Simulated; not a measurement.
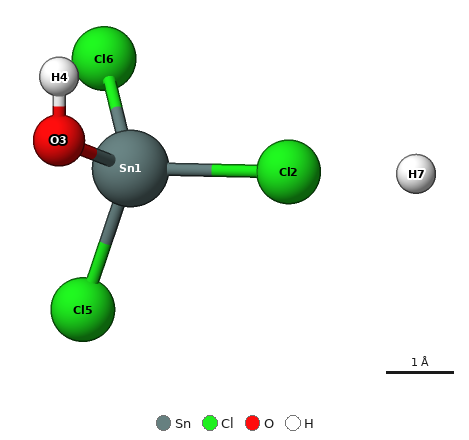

The starting structure (ball-and-stick view, seen at a tilt; atoms are numbered from 1 in the order of the input). Sticks mark near contacts. Bond lengths as drawn: Cl–Sn 2.34 to 2.41 Å, H–O 0.97 Å and O–Sn 1.98 Å.

# Molecular dynamics, with input and output: SnH₂Cl₃O (part 1 of 4)

- system: SnH₂Cl₃O, multiplicity 2
- method: UKS B3LYP/def2-SVP

It belongs to a series of runs on one base structure; here: dynamics from the highest image of the converged band. Figures and captions count atoms from 1; the log counts them from 0 in places.

## Input file
```yaml
crystal:
  periodic: [false, false, false]
  atoms:
    - { symbol: Sn, position_ang: [-0.034699, -0.013342, 0.024334] }
    - { symbol: Cl, position_ang: [-0.040599, -0.019283, 2.435792] }
    - { symbol: O, position_ang: [1.807646, -0.00141, -0.695569] }
    - { symbol: H, position_ang: [2.196814, -0.890927, -0.678415] }
    - { symbol: Cl, position_ang: [-1.066263, 1.93098, -0.777604] }
    - { symbol: Cl, position_ang: [-1.154822, -1.940023, -0.743448] }
    - { symbol: H, position_ang: [0.034624, -0.018094, 4.397911] }
magnetization:
  spin_polarized: true
  initial_magnetization: 1
basis:
  gaussian: { orbitals: def2-SVP }
hamiltonian:
  xc: b3lyp
md:
  timestep: 0.5
  n_steps: 200
  ensemble: nve
  temperature: 100.0
  initial_velocities: maxwell_boltzmann
  seed: 4329
```

Command:
```bash
dft run input.yaml --threads 4 --pin off --max-ram 5120MiB --backend cpu --events-out ev --progress --plain --runs-dir out
```

## What the program printed
```
Engine: dft, x86_64-unknown-linux-gnu
Functional definition: B3LYP
  parameter a0 = 0.2
  parameter ax = 0.72
  parameter ac = 0.81
  exchange = (1 - a0 - ax)*slater_x + ax*b88_x + a0*exact_x
  correlation = (1 - ac)*vwn_rpa_c + ac*lyp_c
1123 factors; integrals over basis functions are off by at most 3.2e-4 eV
mean field evaluation 1: about -45462.9312 eV, gradient 4.0e1 eV
mean field evaluation 2: about -45394.8489 eV, gradient 1.1e2 eV
mean field evaluation 4: about -45468.9353 eV, gradient 1.0e1 eV
mean field evaluation 8: about -45469.5571 eV, gradient 1.9e-1 eV
mean field evaluation 16: about -45469.5578 eV, gradient 2.1e-4 eV
mean field -45469.55776179 eV, -1670.9754273727 hartree, gradient 4.0e-5 eV, S^2 0.759720; 0 other end points of the search recorded, 0 dependent functions left out
the calculation of the forces begins
reference -45469.55805347 eV, -1670.9754380916 hartree; 42, 41 occupied and 62, 63 virtual orbitals, 1123 factors
md step     0: t =     0.00 fs  T =   100.0 K  F+E_penalty+E_count = -45469.55776179 eV  E_kin = 0.064630 eV  conserved = -45469.49313179 eV  (33 SCF iters)
these checks for a lower state are left out or cut short: starts, cluster_reference, orbital_swaps, neighbouring_geometries, increment
1123 factors; integrals over basis functions are off by at most 3.2e-4 eV
mean field -45469.55728673 eV, -1670.9754099144 hartree, gradient 2.7e-5 eV, S^2 0.759827; 0 other end points of the search recorded, 0 dependent functions left out
the calculation of the forces begins
reference -45469.55757842 eV, -1670.9754206339 hartree; 42, 41 occupied and 62, 63 virtual orbitals, 1123 factors
md step     1: t =     0.50 fs  T =    99.3 K  F+E_penalty+E_count = -45469.55728673 eV  E_kin = 0.064165 eV  conserved = -45469.49312190 eV  (30 SCF iters)
[... from here on the SCF iterations and repeated set-up lines of each step are left out, up to the last step ...]
md step     2: t =     1.00 fs  T =    98.0 K  F+E_penalty+E_count = -45469.55642479 eV  E_kin = 0.063323 eV  conserved = -45469.49310141 eV  (30 SCF iters)
md step     3: t =     1.50 fs  T =    96.6 K  F+E_penalty+E_count = -45469.55549902 eV  E_kin = 0.062419 eV  conserved = -45469.49308023 eV  (30 SCF iters)
md step     4: t =     2.00 fs  T =    95.6 K  F+E_penalty+E_count = -45469.55484324 eV  E_kin = 0.061775 eV  conserved = -45469.49306789 eV  (30 SCF iters)
md step     5: t =     2.50 fs  T =    95.3 K  F+E_penalty+E_count = -45469.55465204 eV  E_kin = 0.061582 eV  conserved = -45469.49306971 eV  (30 SCF iters)
md step     6: t =     3.00 fs  T =    95.6 K  F+E_penalty+E_count = -45469.55489714 eV  E_kin = 0.061812 eV  conserved = -45469.49308480 eV  (29 SCF iters)
md step     7: t =     3.50 fs  T =    96.3 K  F+E_penalty+E_count = -45469.55534108 eV  E_kin = 0.062235 eV  conserved = -45469.49310645 eV  (30 SCF iters)
md step     8: t =     4.00 fs  T =    96.7 K  F+E_penalty+E_count = -45469.55564331 eV  E_kin = 0.062519 eV  conserved = -45469.49312474 eV  (30 SCF iters)
md step     9: t =     4.50 fs  T =    96.5 K  F+E_penalty+E_count = -45469.55551697 eV  E_kin = 0.062387 eV  conserved = -45469.49313037 eV  (30 SCF iters)
md step    10: t =     5.00 fs  T =    95.5 K  F+E_penalty+E_count = -45469.55487133 eV  E_kin = 0.061752 eV  conserved = -45469.49311975 eV  (30 SCF iters)
md step    11: t =     5.50 fs  T =    94.0 K  F+E_penalty+E_count = -45469.55386709 eV  E_kin = 0.060770 eV  conserved = -45469.49309730 eV  (30 SCF iters)
md step    12: t =     6.00 fs  T =    92.5 K  F+E_penalty+E_count = -45469.55284685 eV  E_kin = 0.059773 eV  conserved = -45469.49307418 eV  (30 SCF iters)
md step    13: t =     6.50 fs  T =    91.4 K  F+E_penalty+E_count = -45469.55216361 eV  E_kin = 0.059101 eV  conserved = -45469.49306256 eV  (30 SCF iters)
md step    14: t =     7.00 fs  T =    91.2 K  F+E_penalty+E_count = -45469.55199502 eV  E_kin = 0.058926 eV  conserved = -45469.49306862 eV  (30 SCF iters)
md step    15: t =     7.50 fs  T =    91.5 K  F+E_penalty+E_count = -45469.55224958 eV  E_kin = 0.059161 eV  conserved = -45469.49308871 eV  (30 SCF iters)
md step    16: t =     8.00 fs  T =    92.1 K  F+E_penalty+E_count = -45469.55262109 eV  E_kin = 0.059509 eV  conserved = -45469.49311179 eV  (29 SCF iters)
md step    17: t =     8.50 fs  T =    92.3 K  F+E_penalty+E_count = -45469.55275774 eV  E_kin = 0.059632 eV  conserved = -45469.49312576 eV  (30 SCF iters)
md step    18: t =     9.00 fs  T =    91.8 K  F+E_penalty+E_count = -45469.55244742 eV  E_kin = 0.059323 eV  conserved = -45469.49312403 eV  (30 SCF iters)
md step    19: t =     9.50 fs  T =    90.7 K  F+E_penalty+E_count = -45469.55172048 eV  E_kin = 0.058612 eV  conserved = -45469.49310814 eV  (31 SCF iters)
md step    20: t =    10.00 fs  T =    89.3 K  F+E_penalty+E_count = -45469.55082742 eV  E_kin = 0.057741 eV  conserved = -45469.49308603 eV  (30 SCF iters)
md step    21: t =    10.50 fs  T =    88.3 K  F+E_penalty+E_count = -45469.55011596 eV  E_kin = 0.057048 eV  conserved = -45469.49306784 eV  (35 SCF iters)
md step    22: t =    11.00 fs  T =    87.9 K  F+E_penalty+E_count = -45469.54987265 eV  E_kin = 0.056811 eV  conserved = -45469.49306142 eV  (30 SCF iters)
md step    23: t =    11.50 fs  T =    88.4 K  F+E_penalty+E_count = -45469.55019906 eV  E_kin = 0.057130 eV  conserved = -45469.49306935 eV  (31 SCF iters)
md step    24: t =    12.00 fs  T =    89.6 K  F+E_penalty+E_count = -45469.55097093 eV  E_kin = 0.057883 eV  conserved = -45469.49308805 eV  (30 SCF iters)
md step    25: t =    12.50 fs  T =    91.0 K  F+E_penalty+E_count = -45469.55189530 eV  E_kin = 0.058786 eV  conserved = -45469.49310890 eV  (30 SCF iters)
md step    26: t =    13.00 fs  T =    92.1 K  F+E_penalty+E_count = -45469.55264510 eV  E_kin = 0.059523 eV  conserved = -45469.49312182 eV  (30 SCF iters)
md step    27: t =    13.50 fs  T =    92.7 K  F+E_penalty+E_count = -45469.55301718 eV  E_kin = 0.059898 eV  conserved = -45469.49311966 eV  (30 SCF iters)
md step    28: t =    14.00 fs  T =    92.7 K  F+E_penalty+E_count = -45469.55304286 eV  E_kin = 0.059941 eV  conserved = -45469.49310212 eV  (30 SCF iters)
md step    29: t =    14.50 fs  T =    92.7 K  F+E_penalty+E_count = -45469.55299019 eV  E_kin = 0.059913 eV  conserved = -45469.49307701 eV  (29 SCF iters)
md step    30: t =    15.00 fs  T =    93.1 K  F+E_penalty+E_count = -45469.55324324 eV  E_kin = 0.060187 eV  conserved = -45469.49305669 eV  (30 SCF iters)
md step    31: t =    15.50 fs  T =    94.5 K  F+E_penalty+E_count = -45469.55411298 eV  E_kin = 0.061062 eV  conserved = -45469.49305127 eV  (30 SCF iters)
md step    32: t =    16.00 fs  T =    96.9 K  F+E_penalty+E_count = -45469.55568343 eV  E_kin = 0.062621 eV  conserved = -45469.49306255 eV  (30 SCF iters)
md step    33: t =    16.50 fs  T =   100.1 K  F+E_penalty+E_count = -45469.55778468 eV  E_kin = 0.064702 eV  conserved = -45469.49308279 eV  (30 SCF iters)
md step    34: t =    17.00 fs  T =   103.7 K  F+E_penalty+E_count = -45469.56011059 eV  E_kin = 0.067011 eV  conserved = -45469.49309934 eV  (30 SCF iters)
md step    35: t =    17.50 fs  T =   107.2 K  F+E_penalty+E_count = -45469.56241202 eV  E_kin = 0.069310 eV  conserved = -45469.49310176 eV  (30 SCF iters)
md step    36: t =    18.00 fs  T =   110.7 K  F+E_penalty+E_count = -45469.56465779 eV  E_kin = 0.071571 eV  conserved = -45469.49308711 eV  (30 SCF iters)
md step    37: t =    18.50 fs  T =   114.5 K  F+E_penalty+E_count = -45469.56708382 eV  E_kin = 0.074024 eV  conserved = -45469.49305957 eV  (30 SCF iters)
md step    38: t =    19.00 fs  T =   119.3 K  F+E_penalty+E_count = -45469.57012318 eV  E_kin = 0.077094 eV  conserved = -45469.49302884 eV  (29 SCF iters)
md step    39: t =    19.50 fs  T =   125.7 K  F+E_penalty+E_count = -45469.57425952 eV  E_kin = 0.081255 eV  conserved = -45469.49300419 eV  (29 SCF iters)
md step    40: t =    20.00 fs  T =   134.4 K  F+E_penalty+E_count = -45469.57988168 eV  E_kin = 0.086891 eV  conserved = -45469.49299109 eV  (31 SCF iters)
md step    41: t =    20.50 fs  T =   145.8 K  F+E_penalty+E_count = -45469.58719946 eV  E_kin = 0.094211 eV  conserved = -45469.49298820 eV  (31 SCF iters)
md step    42: t =    21.00 fs  T =   159.8 K  F+E_penalty+E_count = -45469.59625947 eV  E_kin = 0.103271 eV  conserved = -45469.49298885 eV  (31 SCF iters)
md step    43: t =    21.50 fs  T =   176.5 K  F+E_penalty+E_count = -45469.60705430 eV  E_kin = 0.114072 eV  conserved = -45469.49298235 eV  (30 SCF iters)
md step    44: t =    22.00 fs  T =   196.1 K  F+E_penalty+E_count = -45469.61969054 eV  E_kin = 0.126732 eV  conserved = -45469.49295888 eV  (31 SCF iters)
md step    45: t =    22.50 fs  T =   219.1 K  F+E_penalty+E_count = -45469.63454449 eV  E_kin = 0.141630 eV  conserved = -45469.49291400 eV  (36 SCF iters)
md step    46: t =    23.00 fs  T =   246.8 K  F+E_penalty+E_count = -45469.65233070 eV  E_kin = 0.159478 eV  conserved = -45469.49285292 eV  (35 SCF iters)
md step    47: t =    23.50 fs  T =   280.4 K  F+E_penalty+E_count = -45469.67402779 eV  E_kin = 0.181238 eV  conserved = -45469.49278970 eV  (35 SCF iters)
md step    48: t =    24.00 fs  T =   321.7 K  F+E_penalty+E_count = -45469.70066854 eV  E_kin = 0.207924 eV  conserved = -45469.49274450 eV  (35 SCF iters)
md step    49: t =    24.50 fs  T =   371.8 K  F+E_penalty+E_count = -45469.73304940 eV  E_kin = 0.240312 eV  conserved = -45469.49273783 eV  (35 SCF iters)
md step    50: t =    25.00 fs  T =   431.1 K  F+E_penalty+E_count = -45469.77143491 eV  E_kin = 0.278643 eV  conserved = -45469.49279183 eV  (36 SCF iters)
md step    51: t =    25.50 fs  T =   498.7 K  F+E_penalty+E_count = -45469.81526169 eV  E_kin = 0.322326 eV  conserved = -45469.49293556 eV  (36 SCF iters)
md step    52: t =    26.00 fs  T =   571.8 K  F+E_penalty+E_count = -45469.86276195 eV  E_kin = 0.369549 eV  conserved = -45469.49321258 eV  (36 SCF iters)
md step    53: t =    26.50 fs  T =   644.8 K  F+E_penalty+E_count = -45469.91039605 eV  E_kin = 0.416714 eV  conserved = -45469.49368237 eV  (35 SCF iters)
md step    54: t =    27.00 fs  T =   708.2 K  F+E_penalty+E_count = -45469.95211339 eV  E_kin = 0.457719 eV  conserved = -45469.49439392 eV  (35 SCF iters)
md step    55: t =    27.50 fs  T =   748.1 K  F+E_penalty+E_count = -45469.97884662 eV  E_kin = 0.483527 eV  conserved = -45469.49531924 eV  (35 SCF iters)
md step    56: t =    28.00 fs  T =   747.3 K  F+E_penalty+E_count = -45469.97921113 eV  E_kin = 0.482959 eV  conserved = -45469.49625226 eV  (35 SCF iters)
md step    57: t =    28.50 fs  T =   690.3 K  F+E_penalty+E_count = -45469.94285393 eV  E_kin = 0.446130 eV  conserved = -45469.49672405 eV  (34 SCF iters)
md step    58: t =    29.00 fs  T =   574.5 K  F+E_penalty+E_count = -45469.86742897 eV  E_kin = 0.371323 eV  conserved = -45469.49610592 eV  (34 SCF iters)
md step    59: t =    29.50 fs  T =   422.6 K  F+E_penalty+E_count = -45469.76724582 eV  E_kin = 0.273148 eV  conserved = -45469.49409761 eV  (35 SCF iters)
md step    60: t =    30.00 fs  T =   286.0 K  F+E_penalty+E_count = -45469.67625426 eV  E_kin = 0.184821 eV  conserved = -45469.49143312 eV  (35 SCF iters)
md step    61: t =    30.50 fs  T =   226.1 K  F+E_penalty+E_count = -45469.63600507 eV  E_kin = 0.146161 eV  conserved = -45469.48984452 eV  (35 SCF iters)
md step    62: t =    31.00 fs  T =   278.3 K  F+E_penalty+E_count = -45469.67045747 eV  E_kin = 0.179855 eV  conserved = -45469.49060274 eV  (29 SCF iters)
md step    63: t =    31.50 fs  T =   425.6 K  F+E_penalty+E_count = -45469.76818749 eV  E_kin = 0.275066 eV  conserved = -45469.49312101 eV  (35 SCF iters)
md step    64: t =    32.00 fs  T =   611.1 K  F+E_penalty+E_count = -45469.89059411 eV  E_kin = 0.394974 eV  conserved = -45469.49561961 eV  (35 SCF iters)
md step    65: t =    32.50 fs  T =   774.3 K  F+E_penalty+E_count = -45469.99731678 eV  E_kin = 0.500452 eV  conserved = -45469.49686437 eV  (35 SCF iters)
md step    66: t =    33.00 fs  T =   879.3 K  F+E_penalty+E_count = -45470.06512044 eV  E_kin = 0.568319 eV  conserved = -45469.49680141 eV  (33 SCF iters)
md step    67: t =    33.50 fs  T =   919.4 K  F+E_penalty+E_count = -45470.09023920 eV  E_kin = 0.594233 eV  conserved = -45469.49600573 eV  (35 SCF iters)
md step    68: t =    34.00 fs  T =   906.4 K  F+E_penalty+E_count = -45470.08086275 eV  E_kin = 0.585823 eV  conserved = -45469.49504013 eV  (35 SCF iters)
md step    69: t =    34.50 fs  T =   858.3 K  F+E_penalty+E_count = -45470.04894947 eV  E_kin = 0.554735 eV  conserved = -45469.49421427 eV  (35 SCF iters)
md step    70: t =    35.00 fs  T =   791.8 K  F+E_penalty+E_count = -45470.00535804 eV  E_kin = 0.511739 eV  conserved = -45469.49361930 eV  (36 SCF iters)
md step    71: t =    35.50 fs  T =   719.3 K  F+E_penalty+E_count = -45469.95814901 eV  E_kin = 0.464915 eV  conserved = -45469.49323439 eV  (36 SCF iters)
md step    72: t =    36.00 fs  T =   649.3 K  F+E_penalty+E_count = -45469.91263523 eV  E_kin = 0.419630 eV  conserved = -45469.49300482 eV  (35 SCF iters)
md step    73: t =    36.50 fs  T =   586.7 K  F+E_penalty+E_count = -45469.87203161 eV  E_kin = 0.379152 eV  conserved = -45469.49287914 eV  (38 SCF iters)
md step    74: t =    37.00 fs  T =   534.3 K  F+E_penalty+E_count = -45469.83811888 eV  E_kin = 0.345299 eV  conserved = -45469.49281962 eV  (37 SCF iters)
md step    75: t =    37.50 fs  T =   493.5 K  F+E_penalty+E_count = -45469.81174552 eV  E_kin = 0.318946 eV  conserved = -45469.49279975 eV  (38 SCF iters)
md step    76: t =    38.00 fs  T =   464.8 K  F+E_penalty+E_count = -45469.79319119 eV  E_kin = 0.300392 eV  conserved = -45469.49279912 eV  (32 SCF iters)
md step    77: t =    38.50 fs  T =   448.2 K  F+E_penalty+E_count = -45469.78246068 eV  E_kin = 0.289661 eV  conserved = -45469.49279953 eV  (32 SCF iters)
md step    78: t =    39.00 fs  T =   443.7 K  F+E_penalty+E_count = -45469.77955653 eV  E_kin = 0.286772 eV  conserved = -45469.49278434 eV  (32 SCF iters)
md step    79: t =    39.50 fs  T =   451.8 K  F+E_penalty+E_count = -45469.78473259 eV  E_kin = 0.291992 eV  conserved = -45469.49274099 eV  (32 SCF iters)
md step    80: t =    40.00 fs  T =   473.5 K  F+E_penalty+E_count = -45469.79868668 eV  E_kin = 0.306021 eV  conserved = -45469.49266521 eV  (32 SCF iters)
md step    81: t =    40.50 fs  T =   510.7 K  F+E_penalty+E_count = -45469.82262495 eV  E_kin = 0.330059 eV  conserved = -45469.49256549 eV  (33 SCF iters)
md step    82: t =    41.00 fs  T =   565.8 K  F+E_penalty+E_count = -45469.85813443 eV  E_kin = 0.365669 eV  conserved = -45469.49246538 eV  (38 SCF iters)
md step    83: t =    41.50 fs  T =   641.2 K  F+E_penalty+E_count = -45469.90683131 eV  E_kin = 0.414427 eV  conserved = -45469.49240465 eV  (37 SCF iters)
md step    84: t =    42.00 fs  T =   738.6 K  F+E_penalty+E_count = -45469.96977665 eV  E_kin = 0.477335 eV  conserved = -45469.49244160 eV  (38 SCF iters)
md step    85: t =    42.50 fs  T =   857.2 K  F+E_penalty+E_count = -45470.04663838 eV  E_kin = 0.553980 eV  conserved = -45469.49265813 eV  (37 SCF iters)
md step    86: t =    43.00 fs  T =   992.4 K  F+E_penalty+E_count = -45470.13453809 eV  E_kin = 0.641372 eV  conserved = -45469.49316562 eV  (36 SCF iters)
md step    87: t =    43.50 fs  T =  1133.3 K  F+E_penalty+E_count = -45470.22653928 eV  E_kin = 0.732447 eV  conserved = -45469.49409182 eV  (36 SCF iters)
md step    88: t =    44.00 fs  T =  1260.3 K  F+E_penalty+E_count = -45470.31002153 eV  E_kin = 0.814501 eV  conserved = -45469.49552068 eV  (36 SCF iters)
md step    89: t =    44.50 fs  T =  1343.9 K  F+E_penalty+E_count = -45470.36591710 eV  E_kin = 0.868572 eV  conserved = -45469.49734508 eV  (34 SCF iters)
md step    90: t =    45.00 fs  T =  1349.2 K  F+E_penalty+E_count = -45470.37104422 eV  E_kin = 0.872017 eV  conserved = -45469.49902742 eV  (34 SCF iters)
md step    91: t =    45.50 fs  T =  1249.4 K  F+E_penalty+E_count = -45470.30691473 eV  E_kin = 0.807494 eV  conserved = -45469.49942096 eV  (34 SCF iters)
md step    92: t =    46.00 fs  T =  1051.4 K  F+E_penalty+E_count = -45470.17671952 eV  E_kin = 0.679517 eV  conserved = -45469.49720207 eV  (34 SCF iters)
md step    93: t =    46.50 fs  T =   820.3 K  F+E_penalty+E_count = -45470.02264427 eV  E_kin = 0.530179 eV  conserved = -45469.49246538 eV  (35 SCF iters)
md step    94: t =    47.00 fs  T =   668.9 K  F+E_penalty+E_count = -45469.92051970 eV  E_kin = 0.432310 eV  conserved = -45469.48820921 eV  (35 SCF iters)
md step    95: t =    47.50 fs  T =   690.5 K  F+E_penalty+E_count = -45469.93454158 eV  E_kin = 0.446282 eV  conserved = -45469.48825935 eV  (28 SCF iters)
md step    96: t =    48.00 fs  T =   883.9 K  F+E_penalty+E_count = -45470.06390427 eV  E_kin = 0.571292 eV  conserved = -45469.49261228 eV  (35 SCF iters)
md step    97: t =    48.50 fs  T =  1153.4 K  F+E_penalty+E_count = -45470.24290515 eV  E_kin = 0.745475 eV  conserved = -45469.49743049 eV  (35 SCF iters)
md step    98: t =    49.00 fs  T =  1384.6 K  F+E_penalty+E_count = -45470.39456374 eV  E_kin = 0.894860 eV  conserved = -45469.49970423 eV  (34 SCF iters)
md step    99: t =    49.50 fs  T =  1511.4 K  F+E_penalty+E_count = -45470.47613236 eV  E_kin = 0.976796 eV  conserved = -45469.49933651 eV  (35 SCF iters)
md step   100: t =    50.00 fs  T =  1526.9 K  F+E_penalty+E_count = -45470.48449464 eV  E_kin = 0.986836 eV  conserved = -45469.49765904 eV  (35 SCF iters)
md step   101: t =    50.50 fs  T =  1458.9 K  F+E_penalty+E_count = -45470.43870445 eV  E_kin = 0.942878 eV  conserved = -45469.49582633 eV  (36 SCF iters)
md step   102: t =    51.00 fs  T =  1343.7 K  F+E_penalty+E_count = -45470.36281029 eV  E_kin = 0.868432 eV  conserved = -45469.49437812 eV  (37 SCF iters)
md step   103: t =    51.50 fs  T =  1212.3 K  F+E_penalty+E_count = -45470.27692907 eV  E_kin = 0.783516 eV  conserved = -45469.49341352 eV  (36 SCF iters)
md step   104: t =    52.00 fs  T =  1086.3 K  F+E_penalty+E_count = -45470.19493676 eV  E_kin = 0.702098 eV  conserved = -45469.49283828 eV  (37 SCF iters)
md step   105: t =    52.50 fs  T =   979.2 K  F+E_penalty+E_count = -45470.12536043 eV  E_kin = 0.632847 eV  conserved = -45469.49251353 eV  (38 SCF iters)
md step   106: t =    53.00 fs  T =   898.7 K  F+E_penalty+E_count = -45470.07316509 eV  E_kin = 0.580841 eV  conserved = -45469.49232458 eV  (38 SCF iters)
md step   107: t =    53.50 fs  T =   849.7 K  F+E_penalty+E_count = -45470.04133080 eV  E_kin = 0.549131 eV  conserved = -45469.49219934 eV  (37 SCF iters)
```

Time and hardware: the B3LYP/def2-SVP dynamics run behind this (7 atoms in its input) needed 14 min on 4 threads of Intel Xeon Platinum 8259CL (Skylake/Cascade Lake), with a peak memory of 0.42 GiB. The host was shared, so the time is rough. The program was a development build.
